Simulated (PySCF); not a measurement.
# C₂H₄OP₂: fields and orbitals

For C₂H₄OP₂, the scripts below pull one bond apart with RHF, UHF and CASSCF and localise its valence orbitals.

Program: PySCF 2.14.0. Level of theory: levels as typed in each script, gas phase, geometry from GFN2-xTB. These are calculated values, not measurements.

1 further run of the same task is left out (it didn't finish).

## 1. Where the work starts

SMILES `O=C=PCP`, 9 atoms, charge 0, spin multiplicity 1.

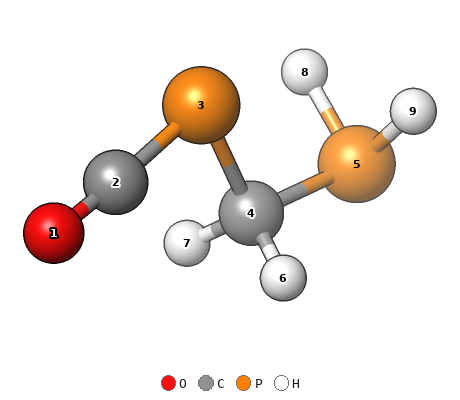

The geometry (oxygen red, carbon grey, phosphorus orange, hydrogen white); atoms are numbered from 1 in the order of the file.

As a file:

```mol
C2H4OP2
  3D, bonds by distance, orders not assigned

  9  8  0  0  0  0  0  0  0  0999 V2000
   -2.9632   -0.5896   -0.0005 O   0  0
   -1.9519   -0.0185   -0.0001 C   0  0
   -0.5658    0.8620    0.0003 P   0  0
    0.5568   -0.6728    0.0009 C   0  0
    2.3560   -0.2022   -0.0002 P   0  0
    0.3609   -1.2785    0.8883 H   0  0
    0.3596   -1.2807   -0.8855 H   0  0
    2.2510    0.7621   -1.0051 H   0  0
    2.2525    0.7646    0.9998 H   0  0
  1  2  8  0
  2  3  8  0
  3  4  8  0
  4  5  8  0
  4  6  8  0
  4  7  8  0
  5  8  8  0
  5  9  8  0
M  END
```

## 2. Stretching a bond (def2-svp)

input.py reads:

```python
import numpy as np
from pyscf import gto, scf, mcscf

mol = gto.M(atom='''
O     -2.96318    -0.58958    -0.00054
C     -1.95187    -0.01852    -0.00007
P     -0.56585     0.86198     0.00029
C      0.55678    -0.67277     0.00092
P      2.35598    -0.20219    -0.00017
H      0.36095    -1.27848     0.88826
H      0.35959    -1.28071    -0.88547
H      2.25100     0.76211    -1.00510
H      2.25254     0.76463     0.99984
''', basis='def2-svp', charge=0, spin=0, verbose=4)
# stretch the bond between atoms 2 and 3, from long to short, fragments rigid
a, b, move = 1, 2, [2, 3, 4, 5, 6, 7, 8]
xyz = mol.atom_coords(unit='Angstrom')
u = xyz[b] - xyz[a]
r0 = np.linalg.norm(u)
rows, last, dm_u = [], None, None
for r in [4.51, 3.54, 2.9, 2.5, 2.17, 1.93, 1.77, 1.61, 1.48]:
    new = xyz.copy()
    new[move] += u / r0 * (r - r0)
    m = mol.set_geom_(new, unit='Angstrom', inplace=False)
    rhf = scf.RHF(m).density_fit(auxbasis='def2-universal-jkfit').run()
    uhf = scf.UHF(m).density_fit(auxbasis='def2-universal-jkfit').newton()
    if dm_u is None:
        c = rhf.mo_coeff
        h = m.nelectron // 2 - 1
        ca, cb = c.copy(), c.copy()
        ca[:, h], cb[:, h] = (c[:, h] + c[:, h + 1]) / 2**.5, (c[:, h] - c[:, h + 1]) / 2**.5
        dm_u = np.array([x[:, :h + 1] @ x[:, :h + 1].T for x in (ca, cb)])
    uhf.kernel(dm0=dm_u)
    for _ in range(3):
        c, _, stable, _ = uhf.stability(return_status=True)
        if stable:
            break
        uhf.kernel(c, uhf.mo_occ)
    dm_u = uhf.make_rdm1()
    mc = mcscf.CASSCF(rhf, 4, 4)
    mc.natorb = True
    mc.fix_spin_(ss=0)
    guess = mcscf.addons.make_natural_orbitals(uhf)[1] if last is None else mcscf.project_init_guess(mc, last.mo_coeff, last.mol)
    mc.kernel(guess)
    last = mc
    act = slice(mc.ncore, mc.ncore + mc.ncas)
    print('r %.3f  RHF %.6f  UHF %.6f  <S^2> %.3f  CASSCF %.6f  occupations' % (r, rhf.e_tot, uhf.e_tot, uhf.spin_square()[0], mc.e_tot), mc.mo_occ[act].round(4))
    rows.append((new, rhf.e_tot, uhf.e_tot, uhf.spin_square()[0], mc.e_tot, mc.mo_occ[act], mc.mo_coeff[:, act], dm_u[0] - dm_u[1], rhf.converged and uhf.converged and mc.converged))
    np.savez('result.npz', **{k: [row[i] for row in rows] for i, k in enumerate('xyz rhf uhf s2 cas occ c spin ok'.split())})
```

Started as:

```console
$ OMP_NUM_THREADS=1 python input.py
```

What it wrote:

```text
[ENV] PYSCF_TMPDIR <dir>
[ENV] PYSCF_MAX_MEMORY 1375
[INPUT] verbose = 4
[INPUT] num. atoms = 9
[INPUT] num. electrons = 54
[INPUT] charge = 0
[INPUT] spin (= nelec alpha-beta = 2S) = 0
[INPUT] symmetry False subgroup None
[INPUT] Mole.unit = angstrom
[INPUT] Symbol           X                Y                Z      unit          X                Y                Z       unit  Magmom
[INPUT]  1 O     -2.963180000000  -0.589580000000  -0.000540000000 AA   -5.599598657789  -1.114144728521  -0.001020452107 Bohr   0.0
[INPUT]  2 C     -1.951870000000  -0.018520000000  -0.000070000000 AA   -3.688499730755  -0.034997727827  -0.000132280829 Bohr   0.0
[INPUT]  3 P     -0.565850000000   0.861980000000   0.000290000000 AA   -1.069301527585   1.628906124853   0.000548020576 Bohr   0.0
[INPUT]  4 C      0.556780000000  -0.672770000000   0.000920000000 AA    1.052161711635  -1.271351044824   0.001738548035 Bohr   0.0
[INPUT]  5 P      2.355980000000  -0.202190000000  -0.000170000000 AA    4.452156954953  -0.382083725126  -0.000321253441 Bohr   0.0
[INPUT]  6 H      0.360950000000  -1.278480000000   0.888260000000 AA    0.682096644662  -2.415977055734   1.678568127406 Bohr   0.0
[INPUT]  7 H      0.359590000000  -1.280710000000  -0.885470000000 AA    0.679526617132  -2.420191144992  -1.673295791519 Bohr   0.0
[INPUT]  8 H      2.251000000000   0.762110000000  -1.005100000000 AA    4.253773506396   1.440179176792  -1.899363727800 Bohr   0.0
[INPUT]  9 H      2.252540000000   0.764630000000   0.999840000000 AA    4.256683684628   1.444941286626   1.889423768385 Bohr   0.0

nuclear repulsion = 246.915436508969
number of shells = 46
number of NR pGTOs = 172
number of NR cGTOs = 98
basis = def2-svp
ecp = {}
New geometry
   1 O     -2.963180000000  -0.589580000000  -0.000540000000 AA   -5.599598657789  -1.114144728521  -0.001020452107 Bohr
   2 C     -1.951870000000  -0.018520000000  -0.000070000000 AA   -3.688499730755  -0.034997727827  -0.000132280829 Bohr
   3 P      1.854923950698   2.399830437649   0.000918763382 AA    3.505298248716   4.535022272551   0.001736211165 Bohr
   4 C      2.977553950698   0.865080437649   0.001548763382 AA    5.626761487936   1.634765102875   0.002926738623 Bohr
   5 P      4.776753950698   1.335660437649   0.000458763382 AA    9.026756731254   2.524032422573   0.000866937147 Bohr
   6 H      2.781723950698   0.259370437649   0.888888763382 AA    5.256696420963   0.490139091964   1.679756317995 Bohr
   7 H      2.780363950698   0.257140437649  -0.884841236618 AA    5.254126393433   0.485925002707  -1.672107600930 Bohr
   8 H      4.671773950698   2.299960437649  -1.004471236618 AA    8.828373282697   4.346295324491  -1.898175537212 Bohr
   9 H      4.673313950698   2.302480437649   1.000468763382 AA    8.831283460929   4.351057434325   1.890611958974 Bohr

******** <class 'pyscf.df.df_jk.DFRHF'> ********
method = DFRHF
initial guess = minao
damping factor = 0
level_shift factor = 0
DIIS = <class 'pyscf.scf.diis.CDIIS'>
diis_start_cycle = 1
diis_space = 8
diis_damp = 0
SCF conv_tol = 1e-09
SCF conv_tol_grad = None
SCF max_cycles = 50
direct_scf = False
Set gradient conv threshold to 3.16228e-05
Initial guess from minao.
******** <class 'pyscf.df.df.DF'> ********
auxbasis = def2-universal-jkfit
init E= -833.886003688988
[... the frontier-level lines of each cycle are left out ...]
cycle= 1 E= -833.841798890382  delta_E= 0.0442  |g|= 0.614  |ddm|= 3.04
cycle= 2 E= -833.905129871862  delta_E= -0.0633  |g|= 0.505  |ddm|= 0.86
cycle= 3 E= -833.955164315369  delta_E= -0.05  |g|= 0.0745  |ddm|= 0.351
cycle= 4 E= -833.95805801262  delta_E= -0.00289  |g|= 0.0245  |ddm|= 0.142
cycle= 5 E= -833.958577398699  delta_E= -0.000519  |g|= 0.00978  |ddm|= 0.0532
cycle= 6 E= -833.958686875383  delta_E= -0.000109  |g|= 0.00425  |ddm|= 0.0267
cycle= 7 E= -833.958717085303  delta_E= -3.02e-05  |g|= 0.00161  |ddm|= 0.0156
cycle= 8 E= -833.958722022856  delta_E= -4.94e-06  |g|= 0.000719  |ddm|= 0.00584
cycle= 9 E= -833.958723192135  delta_E= -1.17e-06  |g|= 0.000226  |ddm|= 0.00338
cycle= 10 E= -833.958723289293  delta_E= -9.72e-08  |g|= 5.54e-05  |ddm|= 0.00101
cycle= 11 E= -833.958723293883  delta_E= -4.59e-09  |g|= 1.37e-05  |ddm|= 0.000239
cycle= 12 E= -833.958723294104  delta_E= -2.21e-10  |g|= 5.45e-06  |ddm|= 5.28e-05
Extra cycle  E= -833.958723294142  delta_E= -3.8e-11  |g|= 4.41e-06  |ddm|= 1.47e-05
converged SCF energy = -833.958723294142

******** <class 'pyscf.soscf.newton_ah.SecondOrderDFUHF'> ********
method = SecondOrderDFUHF
initial guess = minao
damping factor = 0
level_shift factor = 0
DIIS = <class 'pyscf.scf.diis.CDIIS'>
diis_start_cycle = 1
diis_space = 8
diis_damp = 0
SCF conv_tol = 1e-09
SCF conv_tol_grad = None
SCF max_cycles = 50
direct_scf = False
number electrons alpha = 27  beta = 27
******** <class 'pyscf.df.df_jk.DFUHF'> Newton solver flags ********
SCF tol = 1e-09
conv_tol_grad = None
max. SCF cycles = 50
direct_scf = False
max_cycle_inner = 12
max_stepsize = 0.05
ah_start_tol = 1e+09
ah_level_shift = 0
ah_conv_tol = 1e-12
ah_lindep = 1e-14
ah_start_cycle = 1
ah_max_cycle = 40
ah_grad_trust_region = 2.5
kf_interval = 4
kf_trust_region = 5
canonicalization = True
Set conv_tol_grad to 3.16228e-05
******** <class 'pyscf.df.df.DF'> ********
auxbasis = def2-universal-jkfit
Initial guess E= -834.005005340317  |g|= 0.0474709
macro= 0  E= -834.008070971819  delta_E= -0.00306563  |g|= 5.15846e-05  4 KF 15 JK
macro= 1  E= -834.008070971815  delta_E= 3.41061e-12  |g|= 7.82277e-06  1 KF 2 JK
Canonicalize SCF orbitals
macro X = 2  E=-834.008070971815  |g|= 7.82277e-06  total 6 KF 20 JK
converged SCF energy = -834.008070971815  <S^2> = 1.0201547  2S+1 = 2.2540228
uhf_internal: lowest eigs of H = [0.00037319 0.20255942 0.21807024]
<class 'pyscf.soscf.newton_ah.SecondOrderDFUHF'> wavefunction is stable in the internal stability analysis

******** <class 'pyscf.mcscf.df.DFCASSCF'> ********
CAS (2e+2e, 4o), ncore = 25, nvir = 69
max_cycle_macro = 50
max_cycle_micro = 4
conv_tol = 1e-07
conv_tol_grad = None
orbital rotation max_stepsize = 0.02
orbital rotation threshold for CI restart = 0.01
augmented hessian ah_max_cycle = 30
augmented hessian ah_conv_tol = 1e-12
augmented hessian ah_linear dependence = 1e-14
augmented hessian ah_level shift = 1e-08
augmented hessian ah_start_tol = 2.5
augmented hessian ah_start_cycle = 3
augmented hessian ah_grad_trust_region = 3
kf_trust_region = 3
kf_interval = 4
ci_response_space = 4
ci_grad_trust_region = 3
with_dep4 0
natorb = True
...
<class 'pyscf.soscf.newton_ah.SecondOrderDFUHF'> wavefunction is stable in the internal stability analysis

******** <class 'pyscf.mcscf.df.DFCASSCF'> ********
CAS (2e+2e, 4o), ncore = 25, nvir = 69
max_cycle_macro = 50
max_cycle_micro = 4
conv_tol = 1e-07
conv_tol_grad = None
orbital rotation max_stepsize = 0.02
orbital rotation threshold for CI restart = 0.01
augmented hessian ah_max_cycle = 30
augmented hessian ah_conv_tol = 1e-12
augmented hessian ah_linear dependence = 1e-14
augmented hessian ah_level shift = 1e-08
augmented hessian ah_start_tol = 2.5
augmented hessian ah_start_cycle = 3
augmented hessian ah_grad_trust_region = 3
kf_trust_region = 3
kf_interval = 4
ci_response_space = 4
ci_grad_trust_region = 3
with_dep4 0
natorb = True
canonicalization = True
sorting_mo_energy = False
ao2mo_level = 2
internal_rotation = False
******** <class 'pyscf.fci.addons.SpinPenaltyFCISolver'> ********
max. cycles = 50
conv_tol = 1e-08
davidson only = True
linear dependence = 1e-12
level shift = 0.001
max iter space = 12
nroots = 1
pspace_size = 400
spin = None
DFCASCI/DFCASSCF: density fitting for JK matrix and 2e integral transformation
CASCI E = -833.968314213104  S^2 = 0.0000000
Set conv_tol_grad to 0.000316228
macro iter   1 ( 19 JK    4 micro), CASSCF E = -834.021023393498  dE = -5.27091804e-02  S^2 = 0.0000000
               |grad[o]|=0.925  |grad[c]|=0.0477  |ddm|=0.0254  |maxRot[o]|=0.0538
macro iter   2 ( 12 JK    4 micro), CASSCF E = -834.021329599669  dE = -3.06206172e-04  S^2 = 0.0000000
               |grad[o]|=0.0556  |grad[c]|=0.00621  |ddm|=0.00262  |maxRot[o]|=0.0366
macro iter   3 ( 15 JK    4 micro), CASSCF E = -834.021396961468  dE = -6.73617991e-05  S^2 = 0.0000000
               |grad[o]|=0.00195  |grad[c]|=0.00302  |ddm|=0.00251  |maxRot[o]|=0.0346
macro iter   4 ( 14 JK    4 micro), CASSCF E = -834.021402055439  dE = -5.09397114e-06  S^2 = 0.0000000
               |grad[o]|=0.000923  |grad[c]|=0.00125  |ddm|=0.00364  |maxRot[o]|=0.00501
macro iter   5 (  9 JK    4 micro), CASSCF E = -834.021403995027  dE = -1.93958772e-06  S^2 = 0.0000000
               |grad[o]|=0.000677  |grad[c]|=0.00164  |ddm|=0.00158  |maxRot[o]|=0.00174
macro iter   6 (  3 JK    1 micro), CASSCF E = -834.021416512203  dE = -1.25171757e-05  S^2 = 0.0000000
               |grad[o]|=0.000628  |grad[c]|=0.00174  |ddm|=0.00137  |maxRot[o]|=0.0141
macro iter   7 (  9 JK    3 micro), CASSCF E = -834.021419088660  dE = -2.57645661e-06  S^2 = 0.0000000
               |grad[o]|=0.000346  |grad[c]|=0.000116  |ddm|=0.00133  |maxRot[o]|=0.00635
macro iter   8 (  6 JK    1 micro), CASSCF E = -834.021419492570  dE = -4.03910349e-07  S^2 = 0.0000000
               |grad[o]|=0.000101  |grad[c]|=0.000355  |ddm|=0.000366  |maxRot[o]|=0.00252
macro iter   9 (  5 JK    1 micro), CASSCF E = -834.021419586615  dE = -9.40450491e-08  S^2 = 0.0000000
               |grad[o]|=9.24e-05  |grad[c]|=0.000184  |ddm|=0.000136  |maxRot[o]|=0.00107
1-step CASSCF converged in   9 macro ( 92 JK  26 micro) steps
CASSCF canonicalization
Natural occ [1.97285058 1.95683919 0.04768106 0.02262916]
Natural orbital (expansion on meta-Lowdin AOs) in CAS space
               #1        #2        #3        #4
0 O 1s           0.00057  -0.00000   0.00000  -0.00015
0 O 2s          -0.01333   0.00000  -0.00000  -0.02050
0 O 3s           0.01893  -0.00001   0.00001  -0.02435
0 O 2px         -0.02788  -0.00009   0.00012   0.14444
0 O 2py          0.00331  -0.00002   0.00004  -0.22701
0 O 2pz          0.00005   0.19129  -0.33599   0.00003
0 O 3px         -0.00778  -0.00002   0.00003   0.02823
0 O 3py          0.01091  -0.00000   0.00001  -0.04797
0 O 3pz          0.00002   0.04817  -0.08039   0.00000
0 O 3dxy        -0.00291   0.00000   0.00001  -0.00187
0 O 3dyz        -0.00000   0.00078  -0.01053  -0.00000
0 O 3dz^2        0.00141   0.00000  -0.00002  -0.00460
0 O 3dxz        -0.00000   0.00165  -0.01858   0.00001
0 O 3dx2-y2     -0.00109   0.00000   0.00001   0.01963
1 C 1s           0.00422  -0.00000   0.00000   0.00106
1 C 2s           0.38311  -0.00018   0.00004  -0.40553
1 C 3s          -0.02071  -0.00001  -0.00000   0.02140
1 C 2px          0.36988   0.00009  -0.00024  -0.39654
1 C 2py          0.02102  -0.00001  -0.00005   0.21872
1 C 2pz         -0.00010  -0.55649   0.67025  -0.00009
1 C 3px         -0.03163   0.00000   0.00003   0.08526
1 C 3py         -0.01467   0.00000   0.00001   0.00853
1 C 3pz         -0.00000   0.00650  -0.01665   0.00003
1 C 3dxy         0.01405   0.00001  -0.00003   0.01263
1 C 3dyz        -0.00001  -0.02988   0.05065   0.00001
1 C 3dz^2       -0.01554  -0.00002   0.00011   0.05987
1 C 3dxz        -0.00001  -0.04815   0.14640  -0.00007
1 C 3dx2-y2      0.02089   0.00001  -0.00005  -0.11950
2 P 1s           0.00547  -0.00001  -0.00000  -0.00073
2 P 2s           0.06473  -0.00006  -0.00001  -0.01032
2 P 3s          -0.38752   0.00029   0.00006   0.20143
2 P 4s          -0.05937   0.00002   0.00001   0.16553
2 P 2px          0.00411  -0.00000  -0.00000   0.00249
2 P 2py          0.00123  -0.00000   0.00000   0.00121
2 P 2pz          0.00000   0.00369   0.00282   0.00000
2 P 3px         -0.38130   0.00040   0.00024  -0.52654
2 P 3py         -0.63049   0.00020  -0.00005  -0.32773
2 P 3pz         -0.00046  -0.79673  -0.58454  -0.00016
2 P 4px          0.04385  -0.00001  -0.00003   0.01328
2 P 4py          0.02361  -0.00001  -0.00005   0.02802
2 P 4pz          0.00001   0.00957  -0.00690   0.00003
2 P 3dxy         0.04135  -0.00002   0.00005  -0.12935
2 P 3dyz         0.00002   0.04726  -0.18409   0.00002
2 P 3dz^2       -0.03985   0.00005   0.00004   0.14052
2 P 3dxz         0.00004   0.06803  -0.16604  -0.00002
2 P 3dx2-y2     -0.00652  -0.00003   0.00005   0.12250
3 C 1s           0.00031  -0.00000  -0.00000   0.00020
3 C 2s          -0.00393  -0.00000  -0.00002   0.04487
3 C 3s          -0.00810   0.00000  -0.00002   0.00039
3 C 2px         -0.01410   0.00001  -0.00000  -0.07018
3 C 2py          0.00890  -0.00001  -0.00005   0.10879
3 C 2pz          0.00000   0.00860   0.00857  -0.00008
3 C 3px          0.00754   0.00001  -0.00001   0.02336
3 C 3py         -0.00334   0.00001   0.00000   0.02201
3 C 3pz          0.00001   0.00587   0.02474   0.00004
3 C 3dxy         0.00198  -0.00000   0.00000  -0.00827
3 C 3dyz        -0.00001  -0.00913  -0.00303  -0.00000
3 C 3dz^2       -0.00069   0.00001   0.00001  -0.00518
3 C 3dxz         0.00001   0.00855  -0.00143  -0.00000
3 C 3dx2-y2      0.00955  -0.00001   0.00001  -0.01321
4 P 1s          -0.00001   0.00000   0.00000   0.00000
4 P 2s           0.00154  -0.00000  -0.00000   0.00053
4 P 3s           0.02008  -0.00004  -0.00001   0.01107
4 P 4s          -0.00075  -0.00001  -0.00000   0.01354
4 P 2px         -0.00025  -0.00000  -0.00000  -0.00019
4 P 2py          0.00024  -0.00000  -0.00000   0.00006
4 P 2pz         -0.00000  -0.00002  -0.00004   0.00000
4 P 3px         -0.03138   0.00014   0.00007   0.00361
4 P 3py          0.00796   0.00001  -0.00001   0.00548
4 P 3pz          0.00002   0.02874   0.02686   0.00002
4 P 4px         -0.00069   0.00001   0.00000  -0.01886
4 P 4py          0.00275  -0.00001  -0.00000   0.00805
4 P 4pz         -0.00000   0.00363  -0.00262  -0.00000
4 P 3dxy         0.00142  -0.00001   0.00001  -0.01001
4 P 3dyz         0.00001  -0.00238   0.00269  -0.00000
4 P 3dz^2       -0.00036   0.00001  -0.00001  -0.00509
4 P 3dxz        -0.00001  -0.00427  -0.00202   0.00000
4 P 3dx2-y2      0.00616  -0.00001  -0.00001  -0.00173
5 H 1s          -0.03762   0.05063   0.03129  -0.00121
5 H 2s          -0.01230   0.00418   0.00185   0.01692
5 H 2px          0.00018   0.00365   0.00046   0.00010
5 H 2py         -0.00041  -0.00002   0.00218  -0.00277
5 H 2pz          0.00218  -0.00162   0.00106  -0.00454
6 H 1s          -0.03777  -0.05055  -0.03127  -0.00122
6 H 2s          -0.01231  -0.00418  -0.00185   0.01692
6 H 2px          0.00017  -0.00365  -0.00047   0.00011
6 H 2py         -0.00042   0.00002  -0.00217  -0.00277
6 H 2pz         -0.00218  -0.00161   0.00105   0.00454
7 H 1s          -0.00456   0.00650  -0.00129   0.01035
7 H 2s          -0.00364   0.00039   0.00539   0.01811
7 H 2px         -0.00002  -0.00021  -0.00003  -0.00477
7 H 2py         -0.00111   0.00003   0.00119   0.00149
7 H 2pz         -0.00040  -0.00014  -0.00051   0.00217
8 H 1s          -0.00458  -0.00648   0.00124   0.01037
8 H 2s          -0.00363  -0.00038  -0.00540   0.01814
8 H 2px         -0.00002   0.00021   0.00003  -0.00479
8 H 2py         -0.00111  -0.00002  -0.00118   0.00147
8 H 2pz          0.00040  -0.00015  -0.00050  -0.00218
<CAS-nat-orb|mo-hf>  26     22      -0.57695148
<CAS-nat-orb|mo-hf>  26     25      -0.73298774
<CAS-nat-orb|mo-hf>  27     27      -0.94098473
<CAS-nat-orb|mo-hf>  28     29      -0.85785590
<CAS-nat-orb|mo-hf>  29     28       0.56664195
<CAS-nat-orb|mo-hf>  29     36      -0.51496919
CASSCF energy = -834.021419586615
CASCI E = -834.021419586615  E(CI) = -4.27373043788566  S^2 = 0.0000000
r 1.480  RHF -833.983885  UHF -833.983885  <S^2> 0.000  CASSCF -834.021420  occupations [1.9729 1.9568 0.0477 0.0226]
```

It took 12 min on 1 thread of Arm Neoverse V2, shared host; peak memory 0.27 GiB.

## 3. Analysis of result.npz

Energies in eV, each from its own lowest point:

```csv
C2–P3 (Å),RHF,UHF,CASSCF,⟨S²⟩ (UHF),unpaired electrons (CASSCF)
4.51,1.63,0.29,1.65,1.02,1.67
3.54,1.59,0.34,1.67,1.02,1.27
2.90,1.52,0.59,1.72,0.98,0.23
2.50,1.38,0.96,1.66,0.81,0.02
2.17,0.99,0.99,1.20,0.08,0.03
1.93,0.40,0.40,0.40,0.00,0.04
1.77,0.00,0.00,0.00,0.00,0.03
1.61,0.04,0.04,0.11,0.00,0.02
1.48,0.94,0.94,1.07,0.00,0.02
```

(Part 1 of 2 ends here.)
